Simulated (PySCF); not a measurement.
Run report: C$_{2}$H$_{3}$ClF$_{2}$, geometry relaxation

- system: C$_{2}$H$_{3}$ClF$_{2}$ (2-chloro-1,1-difluoroethane)
- method: PBE0-D3(BJ)/def2-SVP geometry optimisation, gas phase (PySCF 2.14.0)

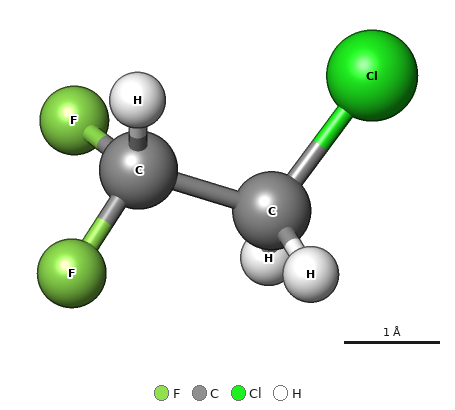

Fig. 1: The starting structure (ball-and-stick view, seen at a tilt).

**Key numbers**

- outcome: converged
- total energy: −737.116715 hartree
- dipole moment: 1.43 D
- point group: C1
- hardware: 1 CPU thread, shared host
- wall time: 16 s
- peak memory: 0.39 GiB

**The input**
```
{"job": {"xc": "PBE0", "basis": "def2-SVP", "d3": "d3bj", "grid": 1, "kind": "geom"}, "charge": 0, "multiplicity": 1}
F      1.208782     1.067150     0.669685
C      0.732214     0.127348    -0.172634
F      1.521783    -0.962544    -0.009374
C     -0.707002    -0.236308     0.166096
Cl    -1.807855     1.024634    -0.429990
H      0.860921     0.492279    -1.202926
H     -0.824263    -0.315598     1.247515
H     -0.966466    -1.178136    -0.317502
```

The first line tells a small driver script what to run in PySCF; the rest is the geometry in Å.

Command:
```bash
OMP_NUM_THREADS=1 python <driver script> task.json out
```

**Output**
```
step   0  E = -737.11567628  max force = 0.009268
step   1  E = -737.11419405  max force = 0.020528
step   2  E = -737.11635323  max force = 0.008582
step   3  E = -737.11667960  max force = 0.001894
step   4  E = -737.11670829  max force = 0.000597
step   5  E = -737.11671519  max force = 0.000235
optimisation converged
```

**Trajectory as extended XYZ (Å, eV, eV/Å), 6 frames, from step=0 to step=5**
```
8
Properties=species:S:1:pos:R:3:forces:R:3 step=0 energy=-20057.93921
F     1.2088    1.0672    0.6697   -0.3020   0.0774  -0.0644
C     0.7322    0.1273   -0.1726    0.3865  -0.1308   0.3626
F     1.5218   -0.9625   -0.0094   -0.2775  -0.1026  -0.0316
C    -0.7070   -0.2363    0.1661    0.3940   0.4766  -0.3562
Cl   -1.8079    1.0246   -0.4300   -0.0154  -0.0068   0.0517
H     0.8609    0.4923   -1.2029   -0.1680   0.0120  -0.1230
H    -0.8243   -0.3156    1.2475    0.0311  -0.0934   0.2518
H    -0.9665   -1.1781   -0.3175   -0.0485  -0.2324  -0.0908
8
Properties=species:S:1:pos:R:3:forces:R:3 step=1 energy=-20057.89887
F     0.2270    0.5066    1.6008    0.4418  -0.0616   0.1561
C     0.4679   -0.2932    0.5457   -1.0556   0.3813  -0.5630
F     0.0381   -1.5359    0.8664    0.3572   0.0571  -0.0161
C    -0.4173    0.1887   -0.6007   -0.2947  -0.5406   0.7227
Cl    0.0439    1.7614   -1.2311    0.1087   0.0748  -0.0466
H     1.5302   -0.2900    0.2815    0.3609  -0.1404   0.2346
H    -1.4083    0.2437   -0.1171   -0.0498   0.1570  -0.3750
H    -0.4568   -0.5642   -1.3977    0.1315   0.0724  -0.1128
8
Properties=species:S:1:pos:R:3:forces:R:3 step=2 energy=-20057.95763
F     0.2904    0.4942    1.6339   -0.1269   0.0294  -0.0754
C     0.4451   -0.2842    0.5469    0.1714   0.0188  -0.0881
F     0.0826   -1.5420    0.8777   -0.1406  -0.0288   0.0040
C    -0.4494    0.1849   -0.5905   -0.0803  -0.2695   0.4413
Cl    0.0576    1.7463   -1.2253    0.0855   0.1704  -0.0542
H     1.5192   -0.2932    0.2934   -0.0162   0.0534  -0.1703
H    -1.4708    0.2681   -0.1885    0.0129   0.0304  -0.0682
H    -0.4497   -0.5571   -1.3997    0.0942  -0.0041   0.0108
8
Properties=species:S:1:pos:R:3:forces:R:3 step=3 energy=-20057.96651
F     0.2892    0.4995    1.6269   -0.0018  -0.0169   0.0111
C     0.4444   -0.2850    0.5450    0.0548   0.0341   0.0262
F     0.0760   -1.5412    0.8788   -0.0184  -0.0191   0.0425
C    -0.4532    0.1798   -0.5767   -0.0505  -0.0974   0.0056
Cl    0.0684    1.7451   -1.2095    0.0241   0.0817  -0.0330
H     1.5141   -0.2874    0.2665   -0.0507  -0.0029  -0.0325
H    -1.4811    0.2673   -0.1967    0.0194   0.0033   0.0041
H    -0.4330   -0.5612   -1.3866    0.0231   0.0172  -0.0241
8
Properties=species:S:1:pos:R:3:forces:R:3 step=4 energy=-20057.96729
F     0.2928    0.5001    1.6278    0.0093  -0.0035  -0.0159
C     0.4435   -0.2858    0.5464    0.0122   0.0207   0.0307
F     0.0741   -1.5405    0.8874   -0.0039   0.0068  -0.0005
C    -0.4536    0.1779   -0.5764   -0.0280  -0.0304  -0.0147
Cl    0.0680    1.7490   -1.2065    0.0032   0.0052   0.0026
H     1.5094   -0.2892    0.2583   -0.0014  -0.0153   0.0035
H    -1.4821    0.2648   -0.1994   -0.0030   0.0006   0.0014
H    -0.4273   -0.5592   -1.3899    0.0116   0.0159  -0.0071
8
Properties=species:S:1:pos:R:3:forces:R:3 step=5 energy=-20057.96748
F     0.2967    0.5030    1.6260    0.0080   0.0043  -0.0109
C     0.4436   -0.2859    0.5468   -0.0121   0.0060   0.0105
F     0.0716   -1.5388    0.8919   -0.0017   0.0030  -0.0016
C    -0.4544    0.1763   -0.5766   -0.0009   0.0084  -0.0093
Cl    0.0658    1.7511   -1.2022   -0.0025  -0.0084   0.0051
H     1.5087   -0.2934    0.2563    0.0074  -0.0110   0.0052
H    -1.4835    0.2617   -0.2014   -0.0026  -0.0080   0.0016
H    -0.4236   -0.5571   -1.3931    0.0044   0.0057  -0.0006
```

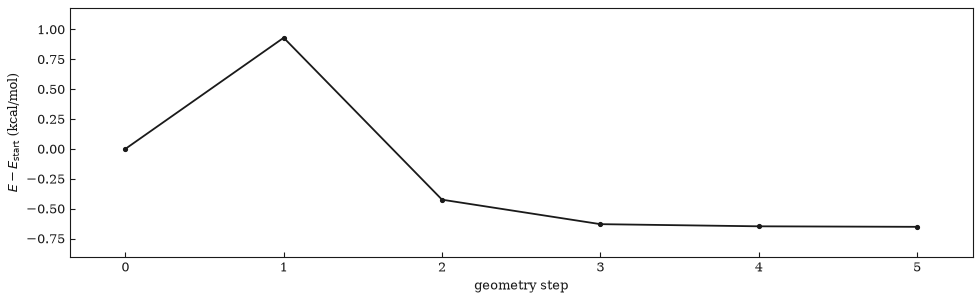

Fig. 2: Progress of the relaxation, step by step (steps are counted from 0).

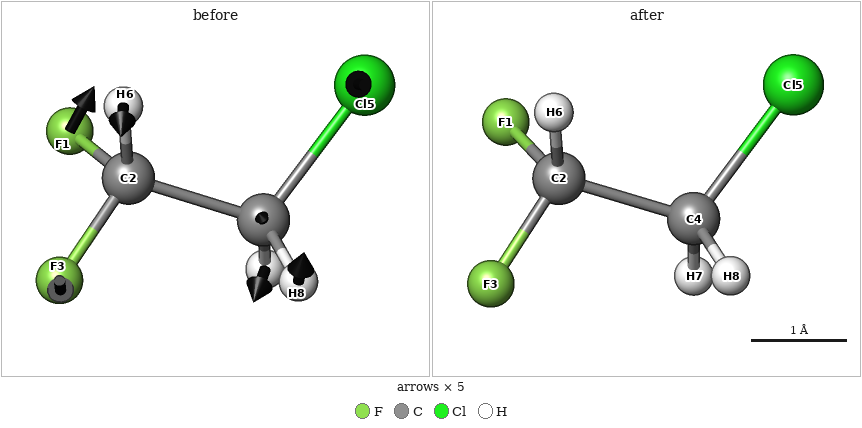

Fig. 3: Before (left) and after (right) the relaxation, at one scale (ball-and-stick view, seen at a tilt). The black arrows give the displacements, magnified 5 times. The energy falls by 0.65 kcal/mol in 5 geometry steps. The largest force component goes from 0.48 to 0.012 eV/Å. The largest moves after the best rigid fit, 0.11 Å, are those of F1, F3 and Cl5. Largest moves by element: F 0.11 Å, Cl 0.11 Å, H 0.09 Å, C 0.02 Å. Among the contacts that change: C2–C4 1.523 → 1.511 Å, C4–H7 1.091 → 1.099 Å, C4–Cl5 1.777 → 1.773 Å, F1–C2 1.349 → 1.345 Å. (Atoms are counted from 1 in the order of the input.)

Hardware: one thread of Arm Neoverse V1. The machine was shared with other jobs.
